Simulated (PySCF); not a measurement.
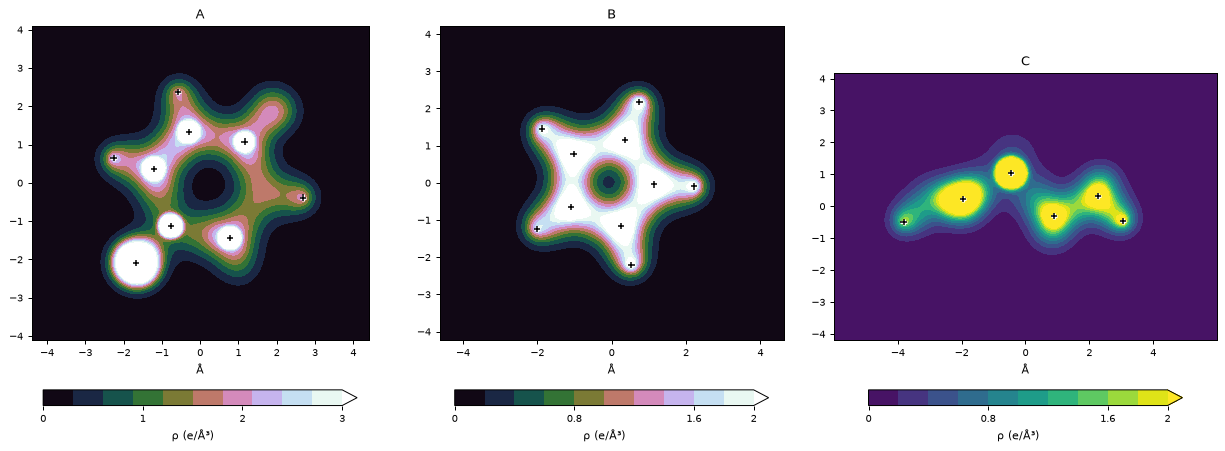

The electron density of 3 systems, each on a plane through atoms (crosses mark nuclei in the plane).

Computed with PySCF, CAM-B3LYP/def2-SVPD, SCF density, gas phase, scalar-relativistic core potentials on the heavy atoms.

System 1: C7H8O2PRu (SMILES [O+]#[C-]->[Ru+2]1234(<-[PH3])(<-[C-]#[O+])<-[cH]5[cH]->1[cH]->2[cH-]->3[cH]->45) (charge +1), the plane of atoms C6, C2 and H7. Geometry: PBE0-D3(BJ)/def2-SVP; core potentials replace the inner electrons of Ru.

```yaml
atoms:
  - { symbol: Ru, position_ang: [0.1316, 0.2826, -0.3504] }
  - { symbol: C, position_ang: [-1.1073, 0.3210, 1.5103] }
  - { symbol: C, position_ang: [-0.0920, 1.3320, 1.5993] }
  - { symbol: C, position_ang: [1.1754, 0.6908, 1.5726] }
  - { symbol: C, position_ang: [0.9590, -0.7244, 1.4662] }
  - { symbol: C, position_ang: [-0.4490, -0.9407, 1.4453] }
  - { symbol: H, position_ang: [-2.1836, 0.4843, 1.5473] }
  - { symbol: H, position_ang: [-0.2632, 2.4045, 1.6919] }
  - { symbol: H, position_ang: [2.1432, 1.1874, 1.6419] }
  - { symbol: H, position_ang: [1.7289, -1.4948, 1.4645] }
  - { symbol: H, position_ang: [-0.9424, -1.9123, 1.3987] }
  - { symbol: C, position_ang: [1.7007, 0.4197, -1.3971] }
  - { symbol: O, position_ang: [2.6711, 0.5118, -1.9827] }
  - { symbol: C, position_ang: [-0.7191, 1.6489, -1.3422] }
  - { symbol: O, position_ang: [-1.2389, 2.4982, -1.8915] }
  - { symbol: P, position_ang: [-0.7140, -1.3338, -1.7776] }
  - { symbol: H, position_ang: [-2.0854, -1.6569, -1.6386] }
  - { symbol: H, position_ang: [-0.1329, -2.6225, -1.7018] }
  - { symbol: H, position_ang: [-0.6449, -1.1023, -3.1717] }
```

System 2: C4H11NOSi (SMILES C=N[SiH2][C@H](C)CO), the plane of atoms C4, C5 and H13. Geometry: GFN2-xTB.

```xyz
18

C     2.4564    1.4738    1.2879
N     1.7627    0.8451    0.4617
Si    0.9735   -0.6916    0.4681
C    -0.8736   -0.3144    0.1511
C    -1.6447   -1.6145   -0.0506
C    -1.0838    0.6077   -1.0557
O    -0.5931    1.9078   -0.8622
H     2.7294    1.1049    2.2793
H     2.8323    2.4600    1.0264
H     1.5881   -1.3470   -0.6870
H     1.0955   -1.5160    1.6781
H    -1.2957    0.2019    1.0204
H    -2.7084   -1.4187   -0.1813
H    -1.5228   -2.2744    0.8051
H    -1.2864   -2.1354   -0.9362
H    -2.1560    0.7271   -1.2465
H    -0.6308    0.1521   -1.9503
H     0.3485    1.8379   -0.6466
```

System 3: C5H6BFO, the plane of atoms C4, B5 and F6. Geometry: GFN2-xTB.

```xyz
14

O    -0.4817   -2.5573    0.4477
C    -0.1754   -1.4430    0.0872
C     1.2419   -1.0181    0.0351
C     1.6268    0.2656    0.0245
B     0.5644    1.3951    0.1114
F     0.9344    2.6618    0.1982
C    -0.9580    0.9838    0.1582
C    -1.1964   -0.4324   -0.3827
H     1.9541   -1.8342    0.0561
H     2.6865    0.4876   -0.0006
H    -1.2777    1.0107    1.2054
H    -1.6071    1.6898   -0.3630
H    -1.1202   -0.4122   -1.4743
H    -2.1923   -0.7976   -0.1254
```

Question: Which map belongs to which system?

Answer: Panel A is system 3, C5H6BFO: the plane holds C, B, F and H. B–F (1.32 Å): the density is about 2.2 e/Å³ at the midpoint. Panel B is system 1, C7H8O2PRu: the plane holds C and H. C–C (1.42 Å): ρ is about 2 e/Å³ halfway. Panel C is system 2, C4H11NOSi: the plane holds N, Si, C and H. C–C (1.52 Å): ρ at the midpoint is about 1.6 e/Å³.

Cost: 3 timed runs behind this (TDDFT CAM-B3LYP/def2-SVPD; inputs of 14 to 19 atoms) needed 90 s to 6.1 min of wall time each, on one thread of Arm Neoverse N1. The hosts were shared with other jobs.
